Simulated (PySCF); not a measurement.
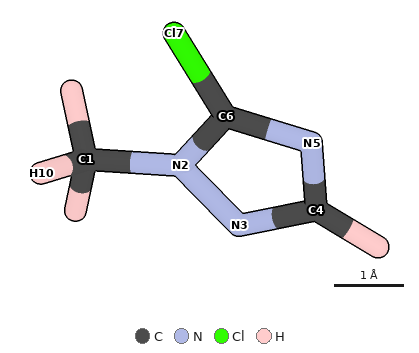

The input geometry (stick view, seen at a tilt; atoms are numbered from 1 in the order of the input).

**NMR shielding calculation, with input and output: C₃H₄ClN₃**

The run: NMR shielding calculation of C₃H₄ClN₃, SMILES Cn1ncnc1Cl. Method and program: GIAO PBE0/pcSseg-1 NMR shielding, non-relativistic, gas phase (PySCF 2.14.0).

The geometry comes from this level: GFN2-xTB. Figures and captions count atoms from 1; the log counts them from 0 in places.

### Input file
```
{"job": {"kind": "nmr", "xc": "PBE0", "basis": "pcSseg-1"}, "charge": 0, "multiplicity": 1}
C     -1.536518    -0.480011    -0.099241
N     -0.147315    -0.136132    -0.031512
N      0.828370    -1.030159    -0.225633
C      1.932570    -0.338875    -0.082133
N      1.733725     0.964768     0.196914
C      0.424971     1.060201     0.221762
Cl    -0.484173     2.448894     0.524039
H     -2.030805     0.098852    -0.880701
H     -1.599710    -1.541240    -0.327958
H     -2.023374    -0.276711     0.855669
H      2.907684    -0.766917    -0.177169
```

The first line tells a small driver script what to run in PySCF; the rest is the geometry in Å.

Run on 1 CPU thread, shared host.

Run as:
```bash
OMP_NUM_THREADS=1 python <driver script> task.json out
```

### The program's output
```
coarse grid: 10552 points
cycle   1  E = -740.5440259059  dE =  1.486e+00  |g| = 5.153e-01  |ddm| = 3.199e+00
cycle   2  E = -740.4154149277  dE =  1.286e-01  |g| = 9.509e-01  |ddm| = 1.065e+00
cycle   3  E = -740.6034061380  dE = -1.880e-01  |g| = 7.236e-02  |ddm| = 6.883e-01
cycle   4  E = -740.6040147805  dE = -6.086e-04  |g| = 5.042e-02  |ddm| = 8.854e-02
cycle   5  E = -740.6045607630  dE = -5.460e-04  |g| = 1.481e-02  |ddm| = 4.269e-02
cycle   6  E = -740.6046033522  dE = -4.259e-05  |g| = 5.023e-03  |ddm| = 1.442e-02
cycle   7  E = -740.6046088074  dE = -5.455e-06  |g| = 1.155e-03  |ddm| = 4.601e-03
final grid: 99840 points
cycle   8  E = -740.6406634317  dE = -3.324e-05  |g| = 6.825e-03  |ddm| = 2.305e-02
cycle   9  E = -740.6406587183  dE =  4.713e-06  |g| = 8.241e-03  |ddm| = 1.265e-02
cycle  10  E = -740.6406737232  dE = -1.500e-05  |g| = 1.208e-03  |ddm| = 7.069e-03
cycle  11  E = -740.6406739969  dE = -2.738e-07  |g| = 2.840e-04  |ddm| = 9.819e-04
cycle  12  E = -740.6406740119  dE = -1.496e-08  |g| = 8.795e-05  |ddm| = 2.288e-04
cycle  13  E = -740.6406740132  dE = -1.273e-09  |g| = 4.241e-05  |ddm| = 1.004e-04
cycle  14  E = -740.6406740136  dE = -3.856e-10  |g| = 1.062e-05  |ddm| = 3.834e-05
```

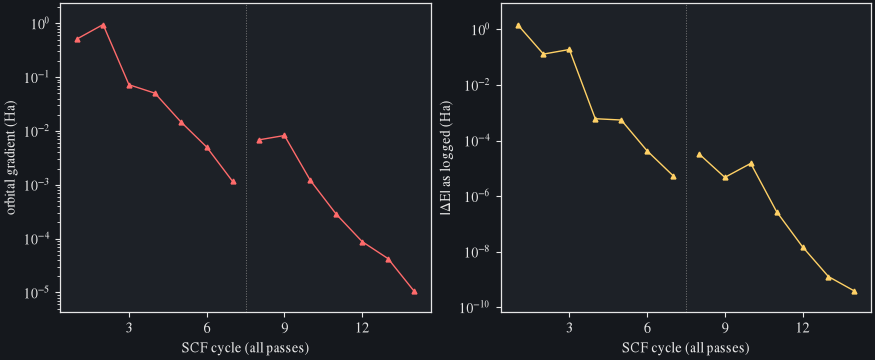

Convergence of the self-consistent field: orbital gradient and size of the energy change against the SCF cycle. The dotted line marks the change from a coarse to the final integration grid. The first 7 cycles use a coarse grid, the final grid takes over at cycle 8, and the field converges after 14 cycles in all.

```
converged SCF energy = -740.6406740136

GIAO shielding tensors (ppm)
atom      isotropic    diamagn.    paramagn.     s11        s22        s33       span
  0 C      150.634     245.223     -94.589    133.116    133.507    185.279     52.163
  1 N       37.988     332.651    -294.662    -83.320     79.874    117.411    200.731
  2 N      -76.646     322.993    -399.640   -277.670    -78.336    126.066    403.736
  3 C       33.757     254.081    -220.324    -49.965     37.116    114.120    164.084
  4 N      -27.093     331.649    -358.742   -195.881    -87.384    201.986    397.867
  5 C       36.134     252.984    -216.850    -36.125     69.798     74.728    110.853
  6 Cl     764.799    1146.246    -381.447    531.847    779.624    982.925    451.078
  7 H       27.962      28.776      -0.814     23.369     26.727     33.789     10.421
  8 H       27.363      28.642      -1.279     22.070     26.714     33.306     11.236
  9 H       27.964      28.779      -0.815     23.379     26.712     33.800     10.421
 10 H       24.006      29.871      -5.866     21.173     25.180     25.664      4.491
```

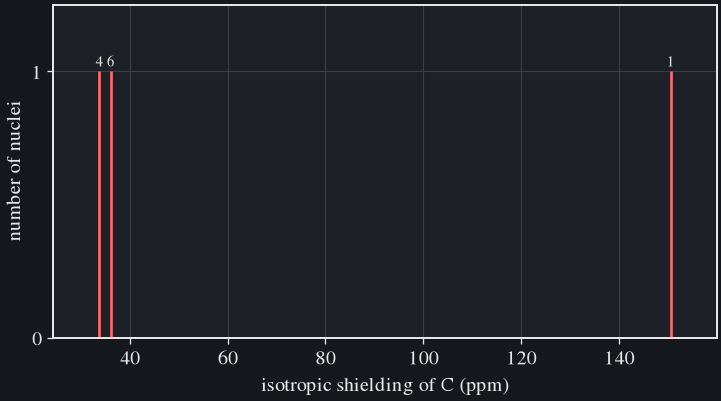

Isotropic shieldings of the carbon nuclei in this fixed geometry, labelled by atom number; shielding grows to the right, so chemical shift grows to the left. The least shielded is C4 (33.8 ppm), the most shielded C1 (150.6 ppm).

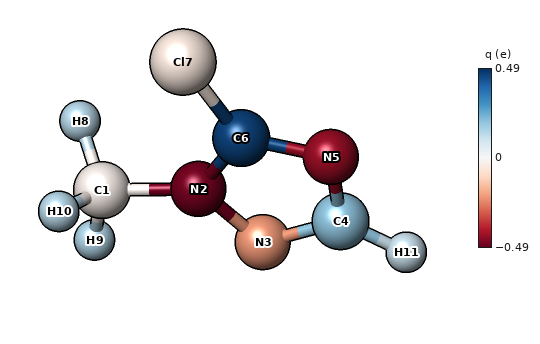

Mulliken charges, as the colour of each atom (ball-and-stick view, seen at a tilt; atoms are numbered from 1 in the order of the input; Mulliken charges depend strongly on the basis). By element: C −0.02 to +0.45, N −0.47 to −0.21, Cl −0.05 and H +0.11 to +0.15 e.

### Results in brief

| quantity | value |
| --- | --- |
| outcome | converged |
| total energy | −740.640674 hartree |
| HOMO | −7.61 eV |
| LUMO | −0.09 eV |
| dipole moment | 2.93 D |
| isotropic shielding, C | 33.8 to 150.6 ppm |
| isotropic shielding, N | −76.6 to 38.0 ppm |
| isotropic shielding, Cl | 764.8 ppm |
| isotropic shielding, H | 24.0 to 28.0 ppm |
| wall time | 15 s |
| peak memory | 0.7 GiB |

Hardware used: one thread of Arm Neoverse V1. The machine was shared with other jobs.
